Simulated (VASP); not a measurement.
## Band edges against the vacuum: InAs(110)

Where do the bulk band edges lie against the vacuum outside InAs(110)?

Main program and level: VASP 6.6.1; r2SCAN; plane waves and PAW (In, As).

## (1) Set-up

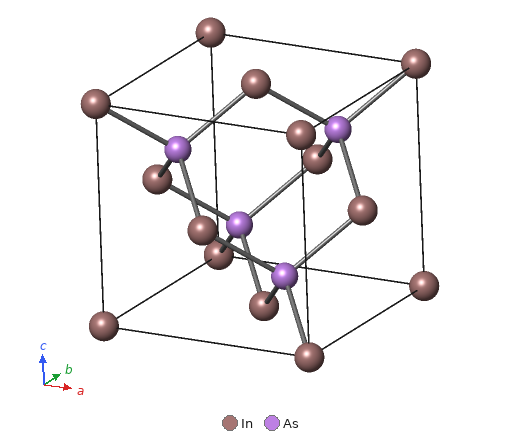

The cell as given, slightly off an axis (indium brown, arsenic purple). This picture shows the conventional cell, with its axes. Bonds to atoms that aren't drawn are left out. Some periodic images of atoms are drawn too.

## (2) Relaxing the bulk crystal

First cell and atoms are relaxed at a raised cutoff, so that later runs start from this functional's own cell.

Input file INCAR:

```
SYSTEM = InAs
PREC = Accurate
ENCUT = 350
EDIFF = 1E-06
NELM = 120
ISMEAR = 0
SIGMA = 0.03
LREAL = .FALSE.
ALGO = Normal
METAGGA = R2SCAN
LASPH = .TRUE.
NBANDS = 10
LORBIT = 11
LWAVE = .FALSE.
LCHARG = .FALSE.
KPAR = 4
IBRION = 2
NSW = 40
ISIF = 3
EDIFFG = -0.02
POTIM = 0.4
```

Input file POSCAR:

```
InAs
1.0
    0.0000000000      3.0300000000      3.0300000000
    3.0300000000      0.0000000000      3.0300000000
    3.0300000000      3.0300000000      0.0000000000
In As
1 1
Direct
    0.0000000000      0.0000000000      0.0000000000
    0.2500000000      0.2500000000      0.2500000000
```

Input file KPOINTS:

```
Automatic mesh
0
Gamma
5 5 5
0 0 0
```

PAW data sets: In and As (PBE family, release 64).

The run is started by

```
$ mpirun -np 4 vasp_std
```

What it wrote:

```text
[banner, memory and clock lines left out]
running    4 mpi-ranks, on    1 nodes
 distrk:  each k-point on    1 cores,    4 groups
 distr:  one band on    1 cores,    1 groups

 POSCAR found type information on POSCAR InAs
 POSCAR found :  2 types and       2 ions
|                                                                             |
|               ----> ADVICE to this user running VASP <----                  |
|                                                                             |
|     You enforced a specific xc type in the INCAR file but a different       |
|     [... a line on the potential file left out ...]
|     I HOPE YOU KNOW WHAT YOU ARE DOING!                                     |
|                                                                             |

 LDA part: xc-table for (None), standard interpolation
 POSCAR, INCAR and KPOINTS ok, starting setup
 FFT: planning ... GRIDC
 FFT: planning ... GRID_SOFT
 FFT: planning ... GRID
 WAVECAR not read
 entering main loop
       N       E                     dE             d eps       ncg     rms          rms(c)
DAV:   1    -0.151410153424E+02   -0.15141E+02   -0.24712E+03   200   0.460E+02
DAV:   2    -0.380282187574E+02   -0.22887E+02   -0.22336E+02   272   0.826E+01
DAV:   3    -0.389649093241E+02   -0.93669E+00   -0.93562E+00   240   0.180E+01
DAV:   4    -0.389700688280E+02   -0.51595E-02   -0.51591E-02   230   0.159E+00
DAV:   5    -0.389700930719E+02   -0.24244E-04   -0.24243E-04   238   0.107E-01    0.450E+00
DAV:   6    -0.379940195440E+02    0.97607E+00   -0.64552E-01   200   0.387E+00    0.280E+00
DAV:   7    -0.379752106405E+02    0.18809E-01   -0.25721E-01   234   0.213E+00    0.817E-01
DAV:   8    -0.379759428315E+02   -0.73219E-03   -0.11326E-02   216   0.590E-01    0.222E-01
DAV:   9    -0.379763734248E+02   -0.43059E-03   -0.10208E-03   254   0.235E-01    0.139E-01
DAV:  10    -0.379763063125E+02    0.67112E-04   -0.58945E-05   220   0.503E-02    0.323E-02
DAV:  11    -0.379763229305E+02   -0.16618E-04   -0.25634E-05   212   0.380E-02    0.799E-03
DAV:  12    -0.379763236325E+02   -0.70201E-06   -0.59657E-07   176   0.349E-03
   1 F= -.37976324E+02 E0= -.37976324E+02  d E =-.379763E+02
 curvature:   0.00 expect dE= 0.000E+00 dE for cont linesearch  0.000E+00
 trial: gam= 0.00000 g(F)=  0.342E-46 g(S)=  0.345E-01 ort = 0.000E+00 (trialstep = 0.100E+01)
 search vector abs. value=  0.345E-01
 bond charge predicted
       N       E                     dE             d eps       ncg     rms          rms(c)
DAV:   1    -0.380035196312E+02   -0.27197E-01   -0.54437E-01   202   0.330E+00    0.809E-01
DAV:   2    -0.379922830280E+02    0.11237E-01   -0.38106E-02   206   0.945E-01    0.391E-01
DAV:   3    -0.379891943804E+02    0.30886E-02   -0.11660E-02   200   0.501E-01    0.157E-01
DAV:   4    -0.379888312821E+02    0.36310E-03   -0.53556E-04   210   0.128E-01    0.900E-02
DAV:   5    -0.379887689642E+02    0.62318E-04   -0.16103E-04   210   0.695E-02    0.475E-02
DAV:   6    -0.379887731622E+02   -0.41980E-05   -0.52710E-06   212   0.158E-02    0.196E-02
DAV:   7    -0.379887717533E+02    0.14089E-05   -0.77481E-07   204   0.588E-03    0.278E-03
DAV:   8    -0.379887717948E+02   -0.41548E-07   -0.35992E-08   108   0.126E-03
   2 F= -.37988772E+02 E0= -.37988563E+02  d E =-.124482E-01
 trial-energy change:   -0.012448  1 .order   -0.014290   -0.034533    0.005953
 step:   0.8111(harm=  0.8530)  dis= 0.00000  next Energy=   -37.989346 (dE=-0.130E-01)
 bond charge predicted
       N       E                     dE             d eps       ncg     rms          rms(c)
DAV:   1    -0.379897926517E+02   -0.10209E-02   -0.20142E-02   202   0.634E-01    0.147E-01
DAV:   2    -0.379894657109E+02    0.32694E-03   -0.11279E-03   206   0.170E-01    0.735E-02
DAV:   3    -0.379893662846E+02    0.99426E-04   -0.38685E-04   200   0.925E-02    0.341E-02
DAV:   4    -0.379893598852E+02    0.63994E-05   -0.21728E-05   210   0.245E-02    0.187E-02
DAV:   5    -0.379893613345E+02   -0.14493E-05   -0.57290E-06   208   0.133E-02    0.974E-03
DAV:   6    -0.379893616043E+02   -0.26975E-06   -0.20124E-07   106   0.316E-03
   3 F= -.37989362E+02 E0= -.37989196E+02  d E =-.130380E-01
 curvature:  -0.39 expect dE=-0.569E-06 dE for cont linesearch -0.569E-06
 trial: gam= 0.00000 g(F)=  0.998E-46 g(S)=  0.145E-05 ort =-0.224E-03 (trialstep = 0.962E+00)
 search vector abs. value=  0.145E-05
 reached required accuracy - stopping structural energy minimisation
```

It took 40 s on 4 MPI ranks of Intel Xeon Platinum 8488C (Sapphire Rapids), shared host; peak memory 0.61 GiB; 2.6 min of CPU time.

The logs omit lines about the potential files and the build; timing stands in the text.

From OUTCAR (step 2):

```text
ion  position               nearest neighbor table
   1  0.000  0.000  0.000-   2 2.62   2 2.62   2 2.62   2 2.62
   2  0.250  0.250  0.250-   1 2.62   1 2.62   1 2.62   1 2.62

  LATTYP: Found a face centered cubic cell.
 ALAT       =     6.0600000000

 Subroutine GETGRP returns: Found 24 space group operations
 (whereof 24 operations were pure point group operations)

The static configuration has the point symmetry T_d .

 Found     10 irreducible k-points:

   k-points           NKPTS =     10   k-points in BZ     NKDIM =     10   number of bands    NBANDS=     10

   dimension x,y,z NGX =    28 NGY =   28 NGZ =   28
   dimension x,y,z NGXF=    56 NGYF=   56 NGZF=   56

   ENCUT  =  350.0 eV  25.72 Ry    5.07 a.u.   6.54  6.54  6.54*2*pi/ulx,y,z

   NELECT =       8.0000    total number of electrons

 k-points in reciprocal lattice and weights: Automatic mesh
   0.00000000  0.00000000  0.00000000       0.008
   0.20000000  0.00000000  0.00000000       0.064
   0.40000000  0.00000000  0.00000000       0.064
   0.20000000  0.20000000  0.00000000       0.048
   0.40000000  0.20000000  0.00000000       0.192
  -0.40000000  0.20000000  0.00000000       0.192
  -0.20000000  0.20000000  0.00000000       0.096
   0.40000000  0.40000000  0.00000000       0.048
  -0.40000000  0.40000000  0.00000000       0.096
  -0.40000000  0.40000000  0.20000000       0.192

 average (electrostatic) potential at core
       1 -43.0335       2 -55.6095

 E-fermi :   2.7411

 k-point     1 :       0.0000    0.0000    0.0000
  band No.  band energies     occupation
      1      -9.2898      2.00000
      2       2.7161      1.76022
      3       2.7161      1.76008
      4       2.7161      1.76007
      5       2.7487      0.71963
      6       6.9925      0.00000
      7       6.9925      0.00000
      8       6.9925      0.00000
      9      10.6088      0.00000
     10      12.6240      0.00000

 k-point     2 :       0.2000    0.0000    0.0000
  band No.  band energies     occupation
      1      -8.9513      2.00000
      2      -0.2161      2.00000
      3       2.3201      2.00000
      4       2.3201      2.00000
      5       4.2402      0.00000
      6       7.5478      0.00000
      7       7.5478      0.00000
      8       7.6302      0.00000
      9      11.5819      0.00000
    ...

 k-point     3 :       0.4000    0.0000    0.0000
  band No.  band energies     occupation
      1      -8.2195      2.00000
      2      -2.5480      2.00000
      3       1.8371      2.00000
      4       1.8371      2.00000
      5       4.0067      0.00000
      6       7.7773      0.00000
      7       7.7773      0.00000
      8       9.7202      0.00000
      9      11.5202      0.00000
    ...

  Total       -0.0050060     -0.0050060     -0.0050060     -0.0000000     -0.0000000     -0.0000000
  in kB       -0.1390546     -0.1390546     -0.1390546     -0.0000000     -0.0000000     -0.0000000
  external PRESSURE =      -0.1390546 kB  Pullay stress =       0.0000000 kB

  energy-cutoff  :      350.00
  volume of cell :       57.68
      direct lattice vectors                 reciprocal lattice vectors
    -0.000000000  3.066630578  3.066630578    -0.163045397  0.163045397  0.163045397
     3.066630578  0.000000000  3.066630578     0.163045397 -0.163045397  0.163045397
     3.066630578  3.066630578 -0.000000000     0.163045397  0.163045397 -0.163045397

 POSITION                                       TOTAL-FORCE (eV/Angst)
 -----------------------------------------------------------------------------------
      0.00000      0.00000      0.00000        -0.000000     -0.000000      0.000000
      1.53332      1.53332      1.53332         0.000000      0.000000     -0.000000
 -----------------------------------------------------------------------------------
    total drift:                               -0.000001     -0.000001     -0.000001

  FREE ENERGIE OF THE ION-ELECTRON SYSTEM (eV)
  ---------------------------------------------------
  free  energy   TOTEN  =       -37.9893616043 eV

  energy  without entropy=      -37.9890310324  energy(sigma->0) =      -37.98919632

 reached required accuracy - stopping structural energy minimisation

 total charge
# of ion       s       p       d       tot
------------------------------------------
    1        1.141   1.324   0.205   2.670
    2        1.215   1.598   0.017   2.830
--------------------------------------------------
tot          2.356   2.922   0.222   5.500

[... 3 further parts left out ...]
```

The PAW data sets were made with PBE, which is usual practice but a small mismatch for other functionals. The data set In keeps the semicore shell frozen, which is cheaper and a little less accurate. The run keeps the 24 symmetry operations of its start, so it cannot find a distortion of lower symmetry.

The steps of the relaxation:

```csv
step,energy less that of the first step (eV),largest force (eV/Å),pressure (GPa),volume (Å³)
1,0.0000,0.0000,2.22,55.64
2,-0.0124,0.0000,-0.37,58.16
3,-0.0130,0.0000,-0.01,57.68
```

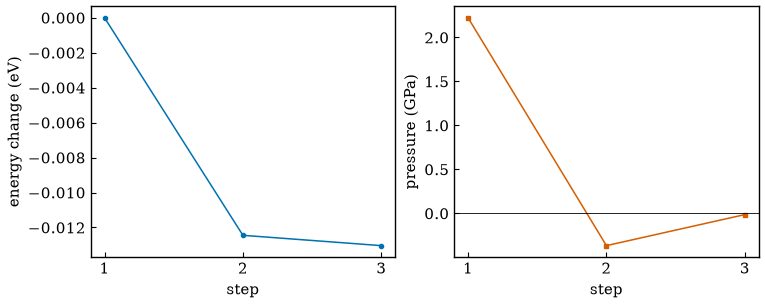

Energy and pressure along the relaxation.

```csv
"conventional cell, symmetrised",before,after,change
a (Å),6.060,6.133,+1.2 %
b (Å),6.060,6.133,+1.2 %
c (Å),6.060,6.133,+1.2 %
volume (Å³/atom),27.82,28.84,+3.7 %
```

The relaxed structure:

```xyz
2
Lattice="0.0000 3.0666 3.0666 3.0666 0.0000 3.0666 3.0666 3.0666 0.0000" Properties=species:S:1:pos:R:3 pbc="T T T"
In    0.0000    0.0000    0.0000
As    1.5333    1.5333    1.5333
```

This step gave:

```
electronic cycles       : 26
electrons               : 8
free energy (TOTEN)     : -37.99 eV
energy at zero smearing : -37.99 eV
Fermi energy            : 2.741 eV
```

The run ended after 3 ionic steps, 0.013 eV below its first step, once forces and stress met EDIFFG = -0.02.

## (3) Band edges of the bulk

A static bulk run at the slab's cutoff gives the band edges and the core potentials that tie them to the slab.

Input file INCAR:

```
SYSTEM = InAs
PREC = Normal
ENCUT = 320
EDIFF = 1E-06
NELM = 120
ISMEAR = 0
SIGMA = 0.03
LREAL = .FALSE.
ALGO = Normal
METAGGA = R2SCAN
LASPH = .TRUE.
NBANDS = 10
LORBIT = 11
LWAVE = .FALSE.
LCHARG = .FALSE.
KPAR = 4
```

Input file POSCAR:

```
InAs
1.0
    0.0000000000      3.0666305776      3.0666305776
    3.0666305776      0.0000000000      3.0666305776
    3.0666305776      3.0666305776      0.0000000000
In As
1 1
Direct
    0.0000000000      0.0000000000      0.0000000000
    0.2500000000      0.2500000000      0.2500000000
```

Input file KPOINTS:

```
Automatic mesh
0
Gamma
12 12 12
0 0 0
```

The run is started by

```
$ mpirun -np 4 vasp_std
```

What it wrote:

```text
[banner, memory and clock lines left out]
running    4 mpi-ranks, on    1 nodes
 distrk:  each k-point on    1 cores,    4 groups
 distr:  one band on    1 cores,    1 groups

 POSCAR found type information on POSCAR InAs
 POSCAR found :  2 types and       2 ions
 [... a notice as in an earlier step ...]

 LDA part: xc-table for (None), standard interpolation
 POSCAR, INCAR and KPOINTS ok, starting setup
 FFT: planning ... GRIDC
 FFT: planning ... GRID_SOFT
 FFT: planning ... GRID
 WAVECAR not read
 entering main loop
       N       E                     dE             d eps       ncg     rms          rms(c)
DAV:   1    -0.168320959711E+02   -0.16832E+02   -0.24307E+03  1456   0.429E+02
DAV:   2    -0.381596179109E+02   -0.21328E+02   -0.20656E+02  1896   0.802E+01
DAV:   3    -0.390324625080E+02   -0.87284E+00   -0.87175E+00  1766   0.174E+01
DAV:   4    -0.390374540607E+02   -0.49916E-02   -0.49910E-02  1694   0.153E+00
DAV:   5    -0.390374775155E+02   -0.23455E-04   -0.23455E-04  1756   0.105E-01    0.424E+00
DAV:   6    -0.380431796108E+02    0.99430E+00   -0.62628E-01  1476   0.375E+00    0.265E+00
DAV:   7    -0.380308489793E+02    0.12331E-01   -0.23996E-01  1702   0.203E+00    0.785E-01
DAV:   8    -0.380318781061E+02   -0.10291E-02   -0.11402E-02  1626   0.567E-01    0.208E-01
DAV:   9    -0.380323007331E+02   -0.42263E-03   -0.12342E-03  1728   0.246E-01    0.147E-01
DAV:  10    -0.380322268137E+02    0.73919E-04   -0.83213E-05  1568   0.590E-02    0.312E-02
DAV:  11    -0.380322435090E+02   -0.16695E-04   -0.25636E-05  1552   0.382E-02    0.101E-02
DAV:  12    -0.380322446948E+02   -0.11858E-05   -0.34707E-07  1268   0.315E-03    0.353E-03
DAV:  13    -0.380322451108E+02   -0.41603E-06   -0.97321E-08   830   0.201E-03
   1 F= -.38032245E+02 E0= -.38032235E+02  d E =-.211596E-04
```

It took 19 s on 4 MPI ranks; peak memory 0.54 GiB; 71 s of CPU time.

OUTCAR, selected parts (step 3):

```text
  LATTYP: Found a face centered cubic cell.
 ALAT       =     6.1332611552

The static configuration has the point symmetry T_d .

 Found     72 irreducible k-points:

   k-points           NKPTS =     72   k-points in BZ     NKDIM =     72   number of bands    NBANDS=     10

   dimension x,y,z NGX =    20 NGY =   20 NGZ =   20
   dimension x,y,z NGXF=    40 NGYF=   40 NGZF=   40

   ENCUT  =  320.0 eV  23.52 Ry    4.85 a.u.   6.33  6.33  6.33*2*pi/ulx,y,z

   NELECT =       8.0000    total number of electrons

 E-fermi :   2.7266

 k-point     1 :       0.0000    0.0000    0.0000
  band No.  band energies     occupation
      1      -9.3079      2.00000
      2       2.6991      1.80461
      3       2.6991      1.80450
      4       2.6991      1.80448
      5       2.7381      0.58642
      6       6.9870      0.00000
      7       6.9870      0.00000
      8       6.9870      0.00000
      9      10.6092      0.00000
     10      12.6190      0.00000

 k-point     2 :       0.0833    0.0000    0.0000
  band No.  band energies     occupation
      1      -9.2468      2.00000
      2       1.5209      2.00000
      3       2.6136      2.00000
      4       2.6136      2.00000
      5       3.6827      0.00000
      6       7.0021      0.00000
      7       7.1177      0.00000
      8       7.1177      0.00000
      9      11.0424      0.00000
    ...

  Total       -0.0237349     -0.0237349     -0.0237349     -0.0000000      0.0000000     -0.0000000
  in kB       -0.6593017     -0.6593017     -0.6593017     -0.0000000      0.0000000     -0.0000000
  external PRESSURE =      -0.6593017 kB  Pullay stress =       0.0000000 kB

  energy-cutoff  :      320.00
  volume of cell :       57.68
      direct lattice vectors                 reciprocal lattice vectors
     0.000000000  3.066630578  3.066630578    -0.163045397  0.163045397  0.163045397
     3.066630578  0.000000000  3.066630578     0.163045397 -0.163045397  0.163045397
     3.066630578  3.066630578  0.000000000     0.163045397  0.163045397 -0.163045397

 POSITION                                       TOTAL-FORCE (eV/Angst)
 -----------------------------------------------------------------------------------
      0.00000      0.00000      0.00000         0.000000     -0.000000     -0.000000
      1.53332      1.53332      1.53332        -0.000000      0.000000      0.000000
 -----------------------------------------------------------------------------------
    total drift:                               -0.000007     -0.000007     -0.000007

  FREE ENERGIE OF THE ION-ELECTRON SYSTEM (eV)
  ---------------------------------------------------
  free  energy   TOTEN  =       -38.0322451108 eV

  energy  without entropy=      -38.0322239512  energy(sigma->0) =      -38.03223453

 total charge
# of ion       s       p       d       tot
------------------------------------------
    1        1.147   1.322   0.203   2.672
    2        1.219   1.590   0.017   2.826
--------------------------------------------------
tot          2.366   2.911   0.220   5.498

[... 1 part as in an earlier step ...]

[... 7 further parts left out ...]
```

The gap is read on the k-mesh alone, so it is an upper bound where the band edges lie off the mesh. The gap is under twice the smearing width, so the edge states are partly filled and the run can't tell a small gap from a semimetal.

Numbers from this step:

```
electronic cycles              : 13
free energy (TOTEN)            : -38.03 eV
Fermi energy                   : 2.727 eV
metallic                       : no
gap on the k-mesh              : 0.03900 eV
least direct gap on the k-mesh : 0.03900 eV
```

(Continued in part 2 of 3.)

[Lines on the potential files, build, host, timing and source positions are cut from VASP's logs without a mark.]

[Logs are printed without paths, hosts, clocks, repeated set-up lines and the standing remarks that a program may print on its own settings, such as how far it seeks lower states.]

[Hosts, paths, dates, database ids (printed as entryN), source tags and the programs' standing remarks are cut or masked in the printed files.]

[Runs that stopped without an error message from VASP are left out.]

[In band tables of VASP the shares of atoms and orbitals are scaled to a sum of 1 inside the atoms' spheres.]
